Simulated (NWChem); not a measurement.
## Energy and gradient calculation, with input and output: CH4F2SSn

System: CH4F2SSn.
Method: HF/def2-SVP, RHF, core potentials def2-SVP (NWChem 7.3.0).

The geometry comes from this level: PBE0-D4/def2-TZVP.

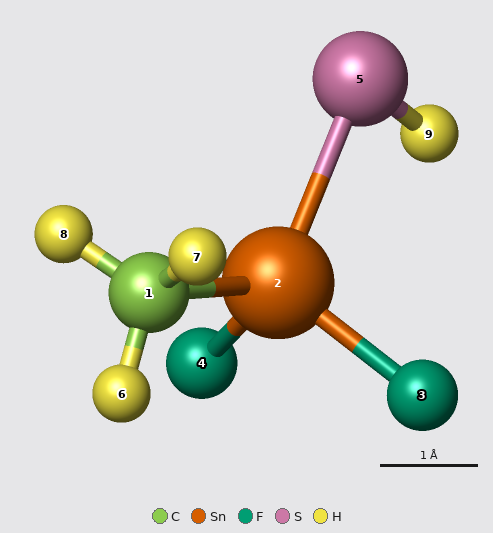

*The structure as given in the input (ball-and-stick view, seen at a tilt; atoms are numbered from 1 in the order of the input). Sticks mark near contacts.*

Bond lengths as drawn: C–H 1.09 Å, C–Sn 2.11 Å, F–Sn 1.91 Å, H–S 1.35 Å and S–Sn 2.37 Å.

### Key numbers

```json
{"quantity": "outcome", "value": "converged"}
{"quantity": "total energy", "value": "−849.720754 hartree"}
{"quantity": "basis functions", "value": "106"}
{"quantity": "largest force", "value": "0.356 eV/Å"}
{"quantity": "hardware", "value": "1 thread of Intel Xeon (Sapphire Rapids), 16 GiB of memory available, shared host"}
{"quantity": "wall time", "value": "36 s"}
{"quantity": "peak memory", "value": "0.11 GiB"}
```

### The input
```
start struct
title "CH4F2SSn hf"
memory total 2200 mb
charge 0

geometry units angstrom noautosym nocenter noautoz
  C    -1.013400   -0.875400   -0.866200
  Sn    0.479300    0.124800    0.239500
  F     1.175700   -1.037300    1.589100
  F     2.033100    0.378900   -0.846000
  S    -0.030100    2.198600    1.264000
  H    -0.577000   -1.789800   -1.265600
  H    -1.847400   -1.115400   -0.208600
  H    -1.348700   -0.234600   -1.680300
  H     1.216900    2.303800    1.757100
end

basis "ao basis" spherical bse
  * library def2-SVP
end

ecp bse
  Sn library def2-SVP
end

scf
  singlet
  rhf
  thresh 1e-08
  maxiter 80
  print low
end

task scf gradient
```

Launched with:
```bash
nwchem struct.nw > struct.out
```

### The program's output
```
Northwest Computational Chemistry Package (NWChem) 7.3.0
             --------------------------------------------------------

           Job information
           ---------------

    nwchem branch   = 7.3.0
    use scalapack   = T
    input           = struct.nw
    prefix          = struct.
    data base       = ./struct.db
    status          = startup
    nproc           =        1

           Memory information
           ------------------

    heap     =     72089596 doubles =      550.0 Mbytes
    stack    =     72089601 doubles =      550.0 Mbytes
    global   =    144179200 doubles =     1100.0 Mbytes (distinct from heap & stack)
    total    =    288358397 doubles =     2200.0 Mbytes
    verify   = yes
    hardfail = no

           Directory information
           ---------------------

  0 permanent = .
  0 scratch   = .

                                NWChem Input Module
                                -------------------

                                    CH4F2SSn hf
                                    -----------

 Scaling coordinates for geometry "geometry" by  1.889725989
 (inverse scale =  0.529177249)

                             Geometry "geometry" -> ""
                             -------------------------

 Output coordinates in angstroms (scale by  1.889725989 to convert to a.u.)

  No.       Tag          Charge          X              Y              Z
 ---- ---------------- ---------- -------------- -------------- --------------
    1 C                    6.0000    -1.01340000    -0.87540000    -0.86620000
    2 Sn                  50.0000     0.47930000     0.12480000     0.23950000
    3 F                    9.0000     1.17570000    -1.03730000     1.58910000
    4 F                    9.0000     2.03310000     0.37890000    -0.84600000
    5 S                   16.0000    -0.03010000     2.19860000     1.26400000
    6 H                    1.0000    -0.57700000    -1.78980000    -1.26560000
    7 H                    1.0000    -1.84740000    -1.11540000    -0.20860000
    8 H                    1.0000    -1.34870000    -0.23460000    -1.68030000
    9 H                    1.0000     1.21690000     2.30380000     1.75710000

      Atomic Mass
      -----------

      C                 12.000000
      Sn               117.901800
      F                 18.998400
      S                 31.972070
      H                  1.007825

 Effective nuclear repulsion energy (a.u.)     664.8523109965

            Nuclear Dipole moment (a.u.)
            ----------------------------
        X                 Y               Z
 ---------------- ---------------- ----------------
    82.6301585766    55.5647470778    61.0235985410

            XYZ format geometry
            -------------------
     9
 geometry
 C                    -1.01340000    -0.87540000    -0.86620000
 Sn                    0.47930000     0.12480000     0.23950000
 F                     1.17570000    -1.03730000     1.58910000
 F                     2.03310000     0.37890000    -0.84600000
 S                    -0.03010000     2.19860000     1.26400000
 H                    -0.57700000    -1.78980000    -1.26560000
 H                    -1.84740000    -1.11540000    -0.20860000
 H                    -1.34870000    -0.23460000    -1.68030000
 H                     1.21690000     2.30380000     1.75710000

 ==============================================================================
                                internuclear distances
 ------------------------------------------------------------------------------
       center one      |      center two      | atomic units |  angstroms
 ------------------------------------------------------------------------------
    2 Sn               |   1 C                |     3.98689  |     2.10977
    3 F                |   2 Sn               |     3.61371  |     1.91229
    4 F                |   2 Sn               |     3.61386  |     1.91237
    5 S                |   2 Sn               |     4.47579  |     2.36849
    6 H                |   1 C                |     2.05806  |     1.08908
    7 H                |   1 C                |     2.05763  |     1.08885
    8 H                |   1 C                |     2.05781  |     1.08895
    9 H                |   5 S                |     2.54182  |     1.34507
 ------------------------------------------------------------------------------
                         number of included internuclear distances:          8
 ==============================================================================

 ==============================================================================
                                 internuclear angles
 ------------------------------------------------------------------------------
        center 1       |       center 2       |       center 3       |  degrees
 ------------------------------------------------------------------------------
    2 Sn               |   1 C                |   6 H                |   107.86
    2 Sn               |   1 C                |   7 H                |   109.26
    2 Sn               |   1 C                |   8 H                |   109.31
    6 H                |   1 C                |   7 H                |   110.08
    6 H                |   1 C                |   8 H                |   110.08
    7 H                |   1 C                |   8 H                |   110.20
    1 C                |   2 Sn               |   3 F                |   109.84
    1 C                |   2 Sn               |   4 F                |   109.90
    1 C                |   2 Sn               |   5 S                |   119.32
    3 F                |   2 Sn               |   4 F                |   100.69
    3 F                |   2 Sn               |   5 S                |   107.77
    4 F                |   2 Sn               |   5 S                |   107.69
    2 Sn               |   5 S                |   9 H                |    91.59
 ------------------------------------------------------------------------------
                            number of included internuclear angles:         13
 ==============================================================================

 Summary of "ao basis" -> "" (spherical)
 ------------------------------------------------------------------------------
       Tag                 Description            Shells   Functions and Types
 ---------------- ------------------------------  ------  ---------------------
 *                          def2-SVP                  on all atoms

                 ECP       "ecp basis" -> "" (cartesian)
                -----
  [basis functions not shown]

                      Basis "ao basis" -> "ao basis" (spherical)
                      -----
  [basis functions not shown]

 Summary of "ao basis" -> "ao basis" (spherical)
 ------------------------------------------------------------------------------
       Tag                 Description            Shells   Functions and Types
 ---------------- ------------------------------  ------  ---------------------
 C                          def2-SVP                 6       14   3s2p1d
 Sn                         def2-SVP                10       26   4s4p2d
 F                          def2-SVP                 6       14   3s2p1d
 S                          def2-SVP                 8       18   4s3p1d
 H                          def2-SVP                 3        5   2s1p

                                 NWChem SCF Module
                                 -----------------

                                    CH4F2SSn hf

  ao basis        = "ao basis"
  functions       =   106
  atoms           =     9
  closed shells   =    33
  open shells     =     0
  charge          =   0.00
  wavefunction    = RHF
  input vectors   = atomic
  output vectors  = ./struct.movecs
  use symmetry    = F
  symmetry adapt  = F

 Forming initial guess at       0.1s

 Starting SCF solution at       0.8s

       Final RHF  results
       ------------------

         Total SCF energy =   -849.720753791199
      One-electron energy =  -1978.227640835602
      Two-electron energy =    767.389696289082
 Nuclear repulsion energy =    361.117190755321

        Time for solution =     26.3s

                              NWChem Gradients Module
                              -----------------------

                         RHF ENERGY GRADIENTS

    atom               coordinates                        gradient
                 x          y          z           x          y          z
   1 C      -1.915048  -1.654266  -1.636881    0.001394   0.000419   0.000821
   2 Sn      0.905746   0.235838   0.452589   -0.001802   0.003162   0.001249
   3 F       2.221751  -1.960213   3.002964   -0.000936   0.000269  -0.000926
   4 F       3.842002   0.716017  -1.598708   -0.001253  -0.000304   0.000085
   5 S      -0.056881   4.154752   2.388614   -0.004795  -0.003402  -0.003646
   6 H      -1.090372  -3.382232  -2.391637    0.001363   0.000147   0.000551
   7 H      -3.491080  -2.107800  -0.394197    0.000621   0.000588   0.001335
   8 H      -2.548673  -0.443330  -3.175307    0.000953   0.001260   0.000225
   9 H       2.299608   4.353551   3.320438    0.004456  -0.002139   0.000307

 Task  times  cpu:       35.1s     wall:       35.1s
 Total times  cpu:       35.1s     wall:       35.1s
```
